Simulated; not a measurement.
# A two-dimensional sheet of SiGe of the honeycomb type: a line through a two-coordinate scan

Aim: follow the energy of a two-dimensional sheet of SiGe of the honeycomb type (2 atoms in the cell) along one coordinate, buckling: height of Si1 above Ge2, with the other held at lattice constant a of the sheet (both vectors scaled alike) = 3.881 Å.

Program: an electronic-structure code. Level of theory: DFT LDA, scalar-relativistic, plane waves, PAW. These are calculated values, not measurements.

29 further runs of the same task are left out: 29 set aside as unsound or not needed.

### 1 The structure to begin with

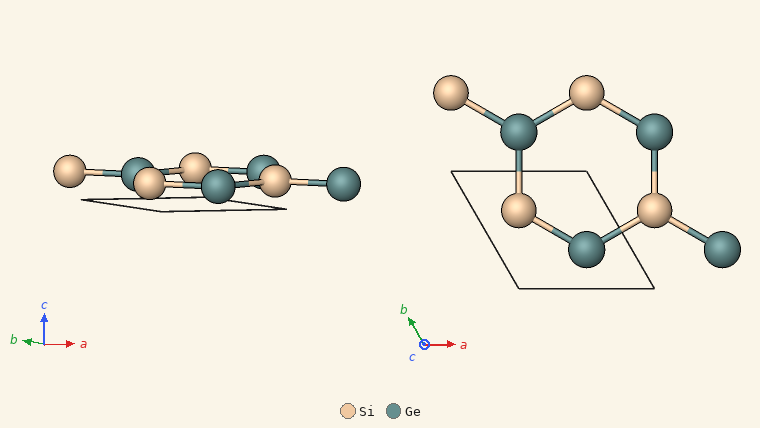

Start, viewed from the side (left, normal up) and from above (right); silicon light orange, germanium teal; 2×2 surface cells, with atoms on the cell's edges repeated; the outline under the slab is one cell, and the vacuum is left out.

Structure file:

```xyz
2
Lattice="3.8810 0.0000 0.0000 -1.9405 3.3610 0.0000 0.0000 0.0000 28.0000" Properties=species:S:1:pos:R:3 pbc="T T T"
Si    0.0000    2.2407   14.0000
Ge    1.9405    1.1203   14.0000
```

This is the geometry of the first run shown, built on a cell relaxed beforehand with the same method.

### 2 What is varied

Atoms count from 1 in the order of the input.

The lattice constant and the buckling of a sheet are varied, nothing relaxed.

The axes are (1) lattice constant a of the sheet (both vectors scaled alike): 8 values from 3.681 to 4.030 Å; (2) buckling: height of Si1 above Ge2: 8 values from 0.000 to 1.000 Å.

Nothing else is relaxed. Points are written as (first, second).

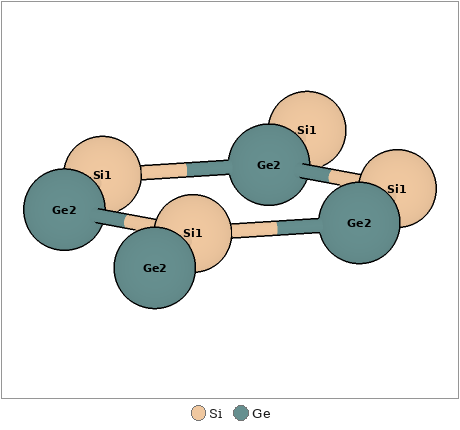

The geometry at (3.881 Å, 0.000 Å).

### 3 The run at (3.881 Å, 0.000 Å)

The sheet is isolated along c: the input cuts the Coulomb interaction between periodic copies.

File input.yaml:

```yaml
crystal:
  lattice:
    - [3.881, 0.0, 0.0]
    - [-1.9405, 3.3610445921, 0.0]
    - [0.0, 0.0, 28.0]
  atoms:
    - { symbol: Si, position: [0.3333333333, 0.6666666667, 0.5] }
    - { symbol: Ge, position: [0.6666666667, 0.3333333333, 0.5] }
  periodic: [true, true, false]
basis:
  ecutwfc: 420
kpoints:
  mp_grid: { grid: [12, 12, 1] }
hamiltonian:
  xc: lda
  pseudopotentials: { kind: paw, paw: { folder: soft_1 } }
scf:
  occupations: { method: gaussian, width: 0.1 }
output:
  forces: true
  stress: true
  eigenvalues: true
```

Launch:

```console
dft run input.yaml --threads 1 --pin off --max-ram 3072MiB --backend cpu --events-out ev --progress --plain --runs-dir out
```

Standard output, cut to the lines that bear on the results:

```text
Warning: <dir> the record states the generating functional pbe (its physics header spells it `PBE`), which answers neither for hamiltonian.xc's functional nor for the lda family's — results may be inconsistent (PPs are generated against a specific XC)
[...]
Warning: RAYON_NUM_THREADS=1 ignored (pool sized by the plan → 1); use --threads N
[...]
Pseudopotentials: kind: paw
Pseudopotential: Si, paw, valence charge 4, recommended cutoff 420 eV (normal), <dir>
Pseudopotential: Ge, paw, valence charge 14, recommended cutoff 420 eV (normal), <dir>
Functional definition: SPW92
[...]
Crystal: 2 atoms, lattice volume = 365.238 Å³
Basis set: ecut = 420 eV, 7221 PW (Γ)
Bands: 13, of which v1, the nominal top of the filled ones, is band 9 counted from 1 (8 counted from 0)
Symmetry: 12 space group operations
Space group: P-6m2 (ITA 187), of the structure as read, at distance tolerance 7.1e-5 Å
k-points: 19 of 144 (time reversal used)
[...]
SCF iter   1: F=—  HF=-4823.153229 eV  |F-HF|=—  |Δ(HF+E_count)|=         —  Δρ=1.44e-2  dr2=7.76e-1  ethr=3.10e-3  ⟨swp⟩=11.1  Hψ=2323  notcnv=0
[...]
SCF iter   7: F=-4822.877247 eV  HF=-4822.877247 eV  |F-HF|=1.02e-7  |Δ(HF+E_count)|=   7.32e-7  Δρ=1.81e-6  dr2=7.65e-9  ethr=5.56e-10  ⟨swp⟩=12.8  Hψ=1682  notcnv=0
[...]
SCF converged after 7 iterations
Free energy (F): -4822.877247 eV
[...]
E sigma→0 (E₀):  -4822.876513 eV
Entropy (-TS):   -0.001470 eV (-0.735 meV/atom)
Fermi energy:    -4.671665 eV
[...]
--- Forces (eV/Å), atoms counted from 1 ---
  atom   1  Si     0.00000000    -0.00000000     0.00000000
  atom   2  Ge     0.00000000     0.00000000     0.00000000
[...]
--- 2D stress c σ (N/m, compression-positive) ---
        1.000012       0.000000       0.000000
        0.000000       1.000012       0.000000
        0.000000       0.000000       0.000000
  P = ½ c Tr σ = 1.0000 N/m
--- Band table (eV; the first three rows and the last of 19) ---
  k-point 0: bands = ["-29.7145", "-29.7145", "-29.6965", "-29.6577", "-29.6577", "-16.8598", "-7.9594", "-6.3748", "-6.3748", "-4.0325", "-1.7237", "-1.7237", "-1.5936"]
[...]
  ° read free of the cell's end (the report's vacuum.weakly_bound_levels)
```

Run time: 9.3 s. Hardware: 1 thread of Arm Neoverse V2, shared host; peak memory 0.42 GiB.

This gives work function 4.67 eV; gap on the mesh 0.05 eV, too small against the smearing to count.

### 4 The run at (3.881 Å, 0.143 Å)

Edit input.yaml of step 3 so:

```diff
@@ -6,4 +6,4 @@
   atoms:
-    - { symbol: Si, position: [0.3333333333, 0.6666666667, 0.5] }
-    - { symbol: Ge, position: [0.6666666667, 0.3333333333, 0.5] }
+    - { symbol: Si, position: [0.3333333333, 0.6666666667, 0.5025535714] }
+    - { symbol: Ge, position: [0.6666666667, 0.3333333333, 0.4974464286] }
   periodic: [true, true, false]
```

Launch:

```console
dft run input.yaml --threads 1 --pin off --max-ram 3072MiB --backend cpu --events-out ev --progress --plain --runs-dir out
```

Standard output, cut to the lines that bear on the results:

```text
[...]
SCF converged after 7 iterations
Free energy (F): -4822.891880 eV
[...]
E sigma→0 (E₀):  -4822.891144 eV
Entropy (-TS):   -0.001473 eV (-0.737 meV/atom)
Fermi energy:    -4.676187 eV
[...]
--- Forces (eV/Å), atoms counted from 1 ---
  atom   1  Si     0.00000000    -0.00000000     0.19600651
  atom   2  Ge     0.00000000     0.00000000    -0.19596313
[...]
--- 2D stress c σ (N/m, compression-positive) ---
        0.912870       0.000000       0.000000
        0.000000       0.912870       0.000000
        0.000000       0.000000       0.000000
  P = ½ c Tr σ = 0.9129 N/m
--- Band table (eV; the first three rows and the last of 19) ---
  k-point 0: bands = ["-29.6797", "-29.6797", "-29.6668", "-29.6282", "-29.6282", "-16.8194", "-7.9652", "-6.3198", "-6.3198", "-3.9944", "-1.6881", "-1.6881", "-1.6496"]
[...]
  ° read free of the cell's end (the report's vacuum.weakly_bound_levels)
```

Run time: 9.3 s. Hardware: 1 thread of Arm Neoverse V2, shared host; peak memory 0.42 GiB.

Read from this run: work function 4.68 eV; gap on the mesh 0.05 eV, too small against the smearing to count.

### 5 Changed: ecutwfc 44.1 Ry, lower_state_search light, accuracy high

Edit input.yaml of step 4 so:

```diff
@@ -10,3 +10,3 @@
 basis:
-  ecutwfc: 420
+  ecutwfc: "44.1 Ry"
 kpoints:
@@ -18,5 +18,7 @@
   occupations: { method: gaussian, width: 0.1 }
+  lower_state_search: light
 output:
   forces: true
+  eigenvalues: true
   stress: true
-  eigenvalues: true
+accuracy: high
```

Launch:

```console
dft run input.yaml --threads 1 --pin off --max-ram 3072MiB --backend cpu --events-out ev --progress --plain --runs-dir out
```

Standard output, cut to the lines that bear on the results:

```text
Warning: <dir> the record states the generating functional pbe (its physics header spells it `PBE`), which answers neither for hamiltonian.xc's functional nor for the lda family's — results may be inconsistent (PPs are generated against a specific XC)
[...]
Warning: RAYON_NUM_THREADS=1 ignored (pool sized by the plan → 1); use --threads N
[...]
Pseudopotentials: kind: paw
Pseudopotential: Si, paw, valence charge 4, recommended cutoff 420 eV (normal), <dir>
Pseudopotential: Ge, paw, valence charge 14, recommended cutoff 420 eV (normal), <dir>
Functional definition: SPW92
[...]
Crystal: 2 atoms, lattice volume = 365.238 Å³
Basis set: ecut = 600.0110667240353 eV, 12249 PW (Γ)
Bands: 13, of which v1, the nominal top of the filled ones, is band 9 counted from 1 (8 counted from 0)
Symmetry: 6 space group operations
Space group: P3m1 (ITA 156), of the structure as read, at distance tolerance 7.1e-5 Å
k-points: 19 of 144 (time reversal used)
[...]
SCF iter   1: F=—  HF=-4823.171326 eV  |F-HF|=—  |Δ(HF+E_count)|=         —  Δρ=1.44e-2  dr2=7.81e-1  ethr=3.10e-3  ⟨swp⟩=12.2  Hψ=2441  notcnv=0
[...]
SCF iter  10: F=-4822.893221 eV  HF=-4822.893221 eV  |F-HF|=2.86e-10  |Δ(HF+E_count)|=   2.12e-9  Δρ=6.62e-8  dr2=1.69e-11  ethr=1.00e-12  ⟨swp⟩=11.1  Hψ=1626  notcnv=0
[...]
SCF converged after 10 iterations
Free energy (F): -4822.893221 eV
[...]
E sigma→0 (E₀):  -4822.892484 eV
Entropy (-TS):   -0.001474 eV (-0.737 meV/atom)
Fermi energy:    -4.676125 eV
[...]
--- Forces (eV/Å), atoms counted from 1 ---
  atom   1  Si     0.00000000    -0.00000000     0.19598801
  atom   2  Ge     0.00000000     0.00000000    -0.19587860
[...]
--- 2D stress c σ (N/m, compression-positive) ---
        0.911269       0.000000       0.000000
        0.000000       0.911269       0.000000
        0.000000       0.000000       0.000000
  P = ½ c Tr σ = 0.9113 N/m
--- Band table (eV; the first three rows and the last of 19) ---
  k-point 0: bands = ["-29.6825", "-29.6825", "-29.6697", "-29.6311", "-29.6311", "-16.8192", "-7.9650", "-6.3197", "-6.3197", "-3.9945", "-1.6886", "-1.6886", "-1.6500"]
[...]
  ° read free of the cell's end (the report's vacuum.weakly_bound_levels)
```

Wall time 23 s (1 thread of Arm Neoverse V2, shared host); peak memory 0.59 GiB.

| run | ending | energy change | gap (eV) | force (eV/Å) | cycles | time |
| --- | --- | --- | --- | --- | --- | --- |
| step 4 | converged | 0 | 0.05 | 0.20 | 7 | 9.3 s |
| variant | converged | -0.7 meV/atom | 0.05 | 0.20 | 10 | 23 s |

Changing the cutoff, search for lower states and accuracy level moves the energy by -0.7 meV/atom. Cost: 10 SCF cycles against 7, 23 s against 9.3 s.

### 6 Point (3.881 Å, 0.286 Å)

Edit input.yaml of step 4 so:

```diff
@@ -6,4 +6,4 @@
   atoms:
-    - { symbol: Si, position: [0.3333333333, 0.6666666667, 0.5025535714] }
-    - { symbol: Ge, position: [0.6666666667, 0.3333333333, 0.4974464286] }
+    - { symbol: Si, position: [0.3333333333, 0.6666666667, 0.5051071429] }
+    - { symbol: Ge, position: [0.6666666667, 0.3333333333, 0.4948928571] }
   periodic: [true, true, false]
```

Launch:

```console
dft run input.yaml --threads 1 --pin off --max-ram 3072MiB --backend cpu --events-out ev --progress --plain --runs-dir out
```

Standard output, cut to the lines that bear on the results:

```text
[...]
SCF converged after 7 iterations
Free energy (F): -4822.928596 eV
[...]
E sigma→0 (E₀):  -4822.927855 eV
Entropy (-TS):   -0.001482 eV (-0.741 meV/atom)
Fermi energy:    -4.688971 eV
[...]
--- Forces (eV/Å), atoms counted from 1 ---
  atom   1  Si     0.00000000    -0.00000000     0.29394725
  atom   2  Ge     0.00000000     0.00000000    -0.29369493
[...]
--- 2D stress c σ (N/m, compression-positive) ---
        0.657146       0.000000       0.000000
        0.000000       0.657146       0.000000
        0.000000       0.000000       0.000000
  P = ½ c Tr σ = 0.6571 N/m
--- Band table (eV; the first three rows and the last of 19) ---
  k-point 0: bands = ["-29.5783", "-29.5773", "-29.5773", "-29.5399", "-29.5399", "-16.6979", "-7.9847", "-6.1560", "-6.1560", "-3.8766", "-1.8091", "-1.5827", "-1.5827"]
[...]
  ° read free of the cell's end (the report's vacuum.weakly_bound_levels)
```

Run time: 9.4 s. Hardware: 1 thread of Arm Neoverse V2, shared host; peak memory 0.42 GiB.

Read from this run: work function 4.70 eV (top face), 4.68 eV (bottom face); gap on the mesh 0.05 eV, too small against the smearing to count.

### 7 The run at (3.881 Å, 0.429 Å)

Edit input.yaml of step 6 so:

```diff
@@ -6,4 +6,4 @@
   atoms:
-    - { symbol: Si, position: [0.3333333333, 0.6666666667, 0.5051071429] }
-    - { symbol: Ge, position: [0.6666666667, 0.3333333333, 0.4948928571] }
+    - { symbol: Si, position: [0.3333333333, 0.6666666667, 0.5076607143] }
+    - { symbol: Ge, position: [0.6666666667, 0.3333333333, 0.4923392857] }
   periodic: [true, true, false]
```

Launch:

```console
dft run input.yaml --threads 1 --pin off --max-ram 3072MiB --backend cpu --events-out ev --progress --plain --runs-dir out
```

Standard output, cut to the lines that bear on the results:

```text
[...]
SCF converged after 8 iterations
Free energy (F): -4822.967378 eV
[...]
E sigma→0 (E₀):  -4822.966632 eV
Entropy (-TS):   -0.001492 eV (-0.746 meV/atom)
Fermi energy:    -4.707641 eV
[...]
--- Forces (eV/Å), atoms counted from 1 ---
  atom   1  Si     0.00000000    -0.00000000     0.21351553
  atom   2  Ge     0.00000000     0.00000000    -0.21349548
[...]
--- 2D stress c σ (N/m, compression-positive) ---
        0.253379       0.000000       0.000000
        0.000000       0.253379       0.000000
        0.000000       0.000000       0.000000
  P = ½ c Tr σ = 0.2534 N/m
--- Band table (eV; the first three rows and the last of 19) ---
  k-point 0: bands = ["-29.4384", "-29.4205", "-29.4205", "-29.3966", "-29.3966", "-16.4955", "-8.0226", "-5.8878", "-5.8878", "-3.6723", "-2.0453", "-1.4122", "-1.4122"]
[...]
```

Run time: 11 s. Hardware: 1 thread of Arm Neoverse V2, shared host; peak memory 0.42 GiB.

This gives work function 4.72 eV (top face), 4.70 eV (bottom face); gap on the mesh 0.04 eV, too small against the smearing to count.

### 8 Point (3.881 Å, 0.714 Å)

Edit input.yaml of step 7 so:

```diff
@@ -6,4 +6,4 @@
   atoms:
-    - { symbol: Si, position: [0.3333333333, 0.6666666667, 0.5076607143] }
-    - { symbol: Ge, position: [0.6666666667, 0.3333333333, 0.4923392857] }
+    - { symbol: Si, position: [0.3333333333, 0.6666666667, 0.51275] }
+    - { symbol: Ge, position: [0.6666666667, 0.3333333333, 0.48725] }
   periodic: [true, true, false]
```

Launch:

```console
dft run input.yaml --threads 1 --pin off --max-ram 3072MiB --backend cpu --events-out ev --progress --plain --runs-dir out
```

Standard output, cut to the lines that bear on the results:

```text
[...]
SCF converged after 8 iterations
Free energy (F): -4822.931166 eV
[...]
E sigma→0 (E₀):  -4822.930417 eV
Entropy (-TS):   -0.001497 eV (-0.749 meV/atom)
Fermi energy:    -4.749405 eV
[...]
--- Forces (eV/Å), atoms counted from 1 ---
  atom   1  Si    -0.00000000     0.00000000    -0.61565271
  atom   2  Ge     0.00000000     0.00000000     0.61557730
[...]
--- 2D stress c σ (N/m, compression-positive) ---
       -0.796805      -0.000000       0.000000
        0.000000      -0.796805       0.000000
        0.000000       0.000000       0.000000
  P = ½ c Tr σ = -0.7968 N/m
--- Band table (eV; the first three rows and the last of 19) ---
  k-point 0: bands = ["-29.0538", "-29.0259", "-29.0259", "-28.9736", "-28.9736", "-15.8715", "-8.1676", "-5.0889", "-5.0889", "-3.0266", "-2.6027", "-0.9235", "-0.9235"]
[...]
```

Wall time 11 s (1 thread of Arm Neoverse V2, shared host); peak memory 0.42 GiB.

This gives work function 4.76 eV (top face), 4.74 eV (bottom face); gap on the mesh 0.04 eV, too small against the smearing to count.

### 9 The run at (3.881 Å, 0.857 Å)

Edit input.yaml of step 8 so:

```diff
@@ -6,4 +6,4 @@
   atoms:
-    - { symbol: Si, position: [0.3333333333, 0.6666666667, 0.51275] }
-    - { symbol: Ge, position: [0.6666666667, 0.3333333333, 0.48725] }
+    - { symbol: Si, position: [0.3333333333, 0.6666666667, 0.5153035714] }
+    - { symbol: Ge, position: [0.6666666667, 0.3333333333, 0.4846964286] }
   periodic: [true, true, false]
```

Launch:

```console
dft run input.yaml --threads 1 --pin off --max-ram 3072MiB --backend cpu --events-out ev --progress --plain --runs-dir out
```

Standard output, cut to the lines that bear on the results:

```text
Warning: <dir> the record states the generating functional pbe (its physics header spells it `PBE`), which answers neither for hamiltonian.xc's functional nor for the lda family's — results may be inconsistent (PPs are generated against a specific XC)
[...]
Warning: RAYON_NUM_THREADS=1 ignored (pool sized by the plan → 1); use --threads N
[...]
Pseudopotentials: kind: paw
Pseudopotential: Si, paw, valence charge 4, recommended cutoff 420 eV (normal), <dir>
Pseudopotential: Ge, paw, valence charge 14, recommended cutoff 420 eV (normal), <dir>
Functional definition: SPW92
[...]
Crystal: 2 atoms, lattice volume = 365.238 Å³
Basis set: ecut = 420 eV, 7221 PW (Γ)
Bands: 13, of which v1, the nominal top of the filled ones, is band 9 counted from 1 (8 counted from 0)
Symmetry: 6 space group operations
Space group: P3m1 (ITA 156), of the structure as read, at distance tolerance 7.1e-5 Å
k-points: 19 of 144 (time reversal used)
[...]
SCF iter   1: F=—  HF=-4823.150572 eV  |F-HF|=—  |Δ(HF+E_count)|=         —  Δρ=1.27e-2  dr2=9.25e-1  ethr=3.10e-3  ⟨swp⟩=9.7  Hψ=2189  notcnv=0
[...]
SCF iter   8: F=-4822.797675 eV  HF=-4822.797675 eV  |F-HF|=4.72e-8  |Δ(HF+E_count)|=   4.70e-7  Δρ=1.51e-6  dr2=1.32e-8  ethr=5.56e-10  ⟨swp⟩=12.8  Hψ=1770  notcnv=0
[...]
SCF converged after 8 iterations
Free energy (F): -4822.797675 eV
[...]
E sigma→0 (E₀):  -4822.796845 eV
Entropy (-TS):   -0.001660 eV (-0.830 meV/atom)
Fermi energy:    -4.679293 eV
[...]
--- Forces (eV/Å), atoms counted from 1 ---
  atom   1  Si    -0.00000000     0.00000000    -1.23482756
  atom   2  Ge     0.00000000    -0.00000000     1.23496391
[...]
--- 2D stress c σ (N/m, compression-positive) ---
       -1.374687       0.000000       0.000000
        0.000000      -1.374687       0.000000
        0.000000       0.000000       0.000000
  P = ½ c Tr σ = -1.3747 N/m
--- Band table (eV; the first three rows and the last of 19) ---
  k-point 0: bands = ["-28.8794", "-28.8519", "-28.8519", "-28.7834", "-28.7834", "-15.5112", "-8.2934", "-4.6348", "-4.6348", "-2.9703", "-2.5721", "-0.6761", "-0.6761"]
[...]
```

Wall time 10 s (1 thread of Arm Neoverse V2, shared host); peak memory 0.42 GiB.

Read from this run: work function 4.69 eV (top face), 4.67 eV (bottom face).

### 10 Point (3.881 Å, 1.000 Å)

Edit input.yaml of step 9 so:

```diff
@@ -6,4 +6,4 @@
   atoms:
-    - { symbol: Si, position: [0.3333333333, 0.6666666667, 0.5153035714] }
-    - { symbol: Ge, position: [0.6666666667, 0.3333333333, 0.4846964286] }
+    - { symbol: Si, position: [0.3333333333, 0.6666666667, 0.5178571429] }
+    - { symbol: Ge, position: [0.6666666667, 0.3333333333, 0.4821428571] }
   periodic: [true, true, false]
```

Launch:

```console
dft run input.yaml --threads 1 --pin off --max-ram 3072MiB --backend cpu --events-out ev --progress --plain --runs-dir out
```

Standard output, cut to the lines that bear on the results:

```text
Warning: <dir> the record states the generating functional pbe (its physics header spells it `PBE`), which answers neither for hamiltonian.xc's functional nor for the lda family's — results may be inconsistent (PPs are generated against a specific XC)
[...]
Warning: RAYON_NUM_THREADS=1 ignored (pool sized by the plan → 1); use --threads N
[...]
Pseudopotentials: kind: paw
Pseudopotential: Si, paw, valence charge 4, recommended cutoff 420 eV (normal), <dir>
Pseudopotential: Ge, paw, valence charge 14, recommended cutoff 420 eV (normal), <dir>
Functional definition: SPW92
[...]
Crystal: 2 atoms, lattice volume = 365.238 Å³
Basis set: ecut = 420 eV, 7221 PW (Γ)
Bands: 13, of which v1, the nominal top of the filled ones, is band 9 counted from 1 (8 counted from 0)
Symmetry: 6 space group operations
Space group: P3m1 (ITA 156), of the structure as read, at distance tolerance 7.1e-5 Å
k-points: 19 of 144 (time reversal used)
[...]
SCF iter   1: F=—  HF=-4822.949520 eV  |F-HF|=—  |Δ(HF+E_count)|=         —  Δρ=1.23e-2  dr2=1.03e0  ethr=3.10e-3  ⟨swp⟩=9.8  Hψ=2172  notcnv=0
[...]
SCF iter   8: F=-4822.575866 eV  HF=-4822.575866 eV  |F-HF|=4.87e-8  |Δ(HF+E_count)|=   2.89e-7  Δρ=2.08e-6  dr2=1.97e-8  ethr=5.56e-10  ⟨swp⟩=12.6  Hψ=1650  notcnv=0
[...]
SCF converged after 8 iterations
Free energy (F): -4822.575866 eV
[...]
E sigma→0 (E₀):  -4822.571928 eV
Entropy (-TS):   -0.007877 eV (-3.939 meV/atom)
Fermi energy:    -4.455902 eV
[...]
--- Forces (eV/Å), atoms counted from 1 ---
  atom   1  Si    -0.00000000     0.00000000    -1.76117437
  atom   2  Ge     0.00000000    -0.00000000     1.76114603
[...]
--- 2D stress c σ (N/m, compression-positive) ---
       -1.990328       0.000000       0.000000
        0.000000      -1.990328       0.000000
        0.000000       0.000000       0.000000
  P = ½ c Tr σ = -1.9903 N/m
--- Band table (eV; the first three rows and the last of 19) ---
  k-point 0: bands = ["-28.7829", "-28.7581", "-28.7581", "-28.6849", "-28.6849", "-15.1922", "-8.4765", "-4.2277", "-4.2277", "-3.2702", "-2.2489", "-0.5009", "-0.5009"]
[...]
  ° read free of the cell's end (the report's vacuum.weakly_bound_levels)
```

Run time: 9.7 s. Hardware: 1 thread of Arm Neoverse V2, shared host; peak memory 0.42 GiB.

From the log: work function 4.47 eV (top face), 4.44 eV (bottom face).

### 11 The line in numbers

| buckling: height of Si1 above Ge2 (Å) | step | energy (meV/atom) | slope (meV/atom per Å) | band gap on the k-mesh (eV) |
| --- | --- | --- | --- | --- |
| 0.000 | 3 | 51 | 0 | 0.051 |
| 0.143 | 4 | 44 | −98 | 0.050 |
| 0.286 | 6 | 25 | −147 | 0.047 |
| 0.429 | 7 | 6 | −107 | 0.044 |
| 0.571 | – | 0 | 44 | 0.043 |
| 0.714 | 8 | 24 | 308 | 0.043 |
| 0.857 | 9 | 91 | 617 | 0.000 |
| 1.000 | 10 | 202 | 881 | 0.000 |

Energies count from the lowest point of the line. Rows without a step come from runs not printed here or follow by symmetry. Slopes come from the forces (and the stress, where the cell changes), not from differences of energies.

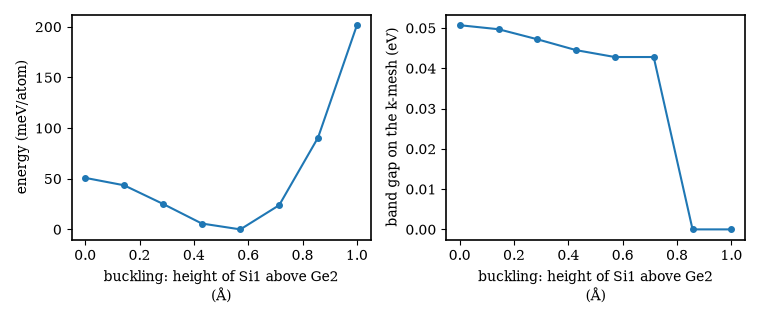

Energy and band gap on the k-mesh along the line.

| run | outcome |
| --- | --- |
| step 5, run with ecutwfc 44.1 Ry, lower_state_search light, accuracy high (against step 4) | -0.7 meV/atom |

What this shows: Along the line the energy is lowest at 0.571 Å. A fit to energies and slopes at the lowest point and its two neighbours puts the minimum at 0.5387 Å, with a curvature of about 1300 meV/atom per Å². The highest point computed, at 1.000 Å, lies 202 meV/atom above the lowest. The gap on the mesh reads zero on part of the line; semilocal functionals close small gaps early. This is one cut through a surface in two coordinates; it holds the lowest point sampled, which need not be a minimum. The gap on the mesh closes on part of the grid.
